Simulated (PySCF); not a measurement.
**NMR shielding calculation, with input and output: C$_{5}$H$_{6}$F$_{2}$O**

- system: C$_{5}$H$_{6}$F$_{2}$O
- method: GIAO PBE0/pcSseg-1 NMR shielding, non-relativistic, gas phase (PySCF 2.14.0)

The geometry comes from this level: GFN2-xTB, NEB image 5 of 0 to 8. It belongs to a series of runs on one base structure; here: NEB image 5 of 0 to 8. Figures and captions count atoms from 1; the log counts them from 0 in places.

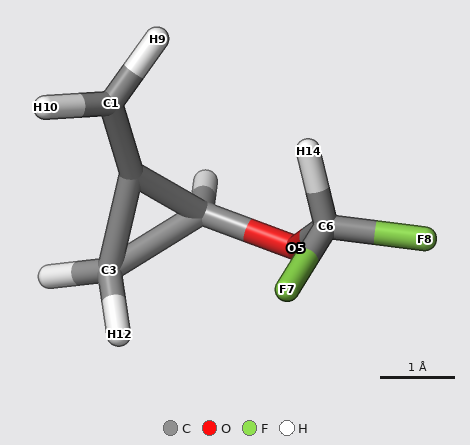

*The structure as given in the input (stick view, seen at a tilt; atoms are numbered from 1 in the order of the input).*

Bond lengths as drawn: C–C 1.31 to 1.52 Å, C–F 1.34 to 1.37 Å, C–H 1.08 to 1.11 Å and C–O 1.34 to 1.42 Å.

## Input file
```
{"job": {"kind": "nmr", "xc": "PBE0", "basis": "pcSseg-1", "pop": false}, "charge": 0, "multiplicity": 1}
C      1.506200     0.715400     0.996900
C      0.880800    -0.258700     0.387000
C      0.840500    -1.246200    -0.695400
C     -0.350500    -1.041400     0.227100
O     -1.544800    -0.462600    -0.275300
C     -1.568100     0.878100    -0.358500
F     -0.938200     1.331800    -1.481900
F     -2.841400     1.279600    -0.470300
H      1.062200     1.254500     1.818900
H      2.501600     1.009700     0.708200
H      1.401200    -2.164400    -0.600000
H      0.761200    -0.881100    -1.709600
H     -0.607700    -1.820400     0.935100
H     -1.103500     1.405200     0.495900
```

The first line tells a small driver script what to run in PySCF; the rest is the geometry in Å.

Hardware: 1 CPU thread, shared host.

Launch command:
```bash
OMP_NUM_THREADS=1 python <driver script> task.json out
```

## What the program printed
```
coarse grid: 12408 points
cycle   1  E = -468.2329377438  dE =  1.432e+00  |g| = 8.531e-01  |ddm| = 3.393e+00
cycle   2  E = -468.1392139836  dE =  9.372e-02  |g| = 1.177e+00  |ddm| = 1.082e+00
cycle   3  E = -468.3581707763  dE = -2.190e-01  |g| = 6.370e-02  |ddm| = 6.293e-01
cycle   4  E = -468.3587011357  dE = -5.304e-04  |g| = 4.031e-02  |ddm| = 8.036e-02
cycle   5  E = -468.3590720213  dE = -3.709e-04  |g| = 1.167e-02  |ddm| = 3.979e-02
cycle   6  E = -468.3591010936  dE = -2.907e-05  |g| = 3.641e-03  |ddm| = 1.019e-02
cycle   7  E = -468.3591042692  dE = -3.176e-06  |g| = 5.239e-04  |ddm| = 3.384e-03
final grid: 122688 points
cycle   8  E = -468.4301090708  dE = -4.191e-05  |g| = 1.107e-02  |ddm| = 3.010e-02
cycle   9  E = -468.4300894866  dE =  1.958e-05  |g| = 1.544e-02  |ddm| = 1.732e-02
cycle  10  E = -468.4301323926  dE = -4.291e-05  |g| = 1.394e-03  |ddm| = 1.025e-02
cycle  11  E = -468.4301327880  dE = -3.954e-07  |g| = 2.905e-04  |ddm| = 1.129e-03
cycle  12  E = -468.4301327993  dE = -1.136e-08  |g| = 1.424e-04  |ddm| = 2.654e-04
cycle  13  E = -468.4301328033  dE = -3.919e-09  |g| = 3.069e-05  |ddm| = 1.276e-04
cycle  14  E = -468.4301328034  dE = -1.778e-10  |g| = 1.339e-05  |ddm| = 3.222e-05
```

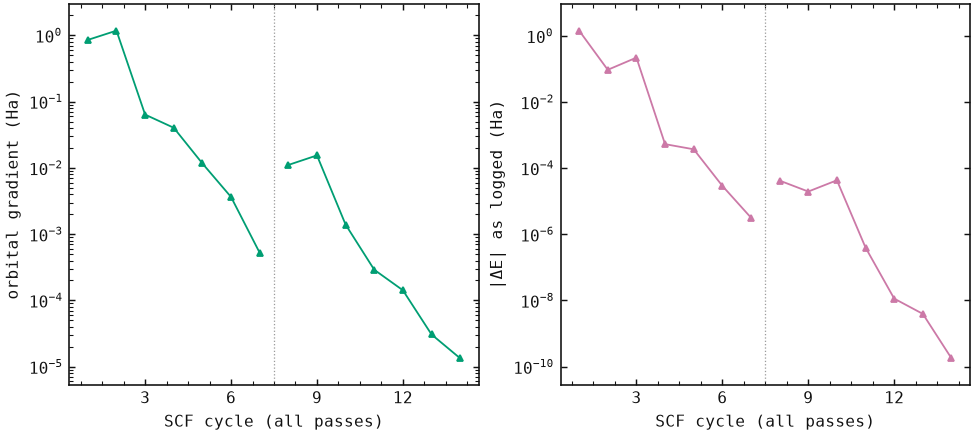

*Convergence of the self-consistent field: orbital gradient and size of the energy change against the SCF cycle. The dotted line marks the change from a coarse to the final integration grid.*

The first 7 cycles use a coarse grid, the final grid takes over at cycle 8, and the field converges after 14 cycles in all.

```
converged SCF energy = -468.4301328034

GIAO shielding tensors (ppm)
atom      isotropic    diamagn.    paramagn.     s11        s22        s33       span
  0 C       66.274     255.959    -189.685    -39.340     70.718    167.442    206.782
  1 C       49.988     264.061    -214.073    -43.452     -0.667    194.082    237.533
  2 C      171.201     253.265     -82.064    143.023    158.907    211.672     68.648
  3 C      132.203     245.688    -113.485     81.457    108.394    206.759    125.301
  4 O      224.584     396.623    -172.039    175.892    223.130    274.731     98.840
  5 C       63.638     241.105    -177.468     44.600     69.071     77.241     32.642
  6 F      254.985     475.865    -220.880    164.649    241.840    358.467    193.818
  7 F      276.481     468.367    -191.886    180.265    302.532    346.645    166.381
  8 H       25.433      31.216      -5.783     22.468     24.088     29.742      7.274
  9 H       25.455      29.452      -3.996     23.048     23.842     29.476      6.428
 10 H       30.259      29.931       0.329     25.378     25.926     39.474     14.096
 11 H       30.146      30.625      -0.478     24.824     28.726     36.889     12.065
 12 H       27.345      30.041      -2.695     21.688     26.059     34.289     12.601
 13 H       25.316      30.314      -4.997     21.399     26.312     28.238      6.839
```

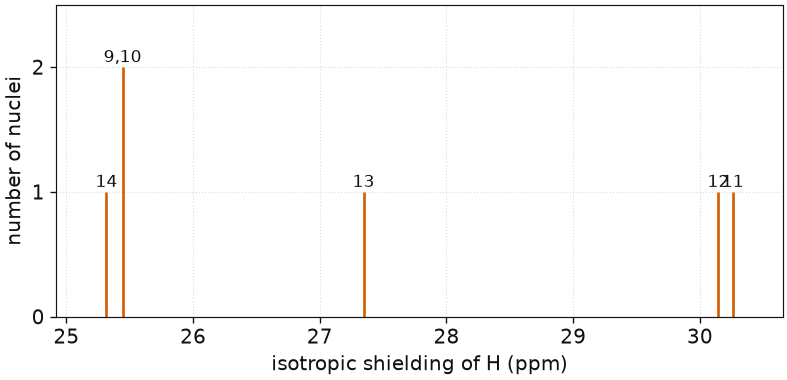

*Isotropic shieldings of the hydrogen nuclei in this fixed geometry, labelled by atom number; shielding grows to the right, so chemical shift grows to the left.*

The least shielded is H14 (25.3 ppm), the most shielded H11 (30.3 ppm).

## Key numbers

| quantity | value |
| --- | --- |
| outcome | converged |
| total energy | −468.430133 hartree |
| HOMO | −8.20 eV |
| LUMO | −0.70 eV |
| dipole moment | 3.18 D |
| isotropic shielding, C | 50.0 to 171.2 ppm |
| isotropic shielding, O | 224.6 ppm |
| isotropic shielding, F | 255.0 to 276.5 ppm |
| isotropic shielding, H | 25.3 to 30.3 ppm |
| wall time | 49 s |
| peak memory | 0.77 GiB |

Hardware used: one thread of Intel Xeon at 2.5 GHz. The machine was shared with other jobs.
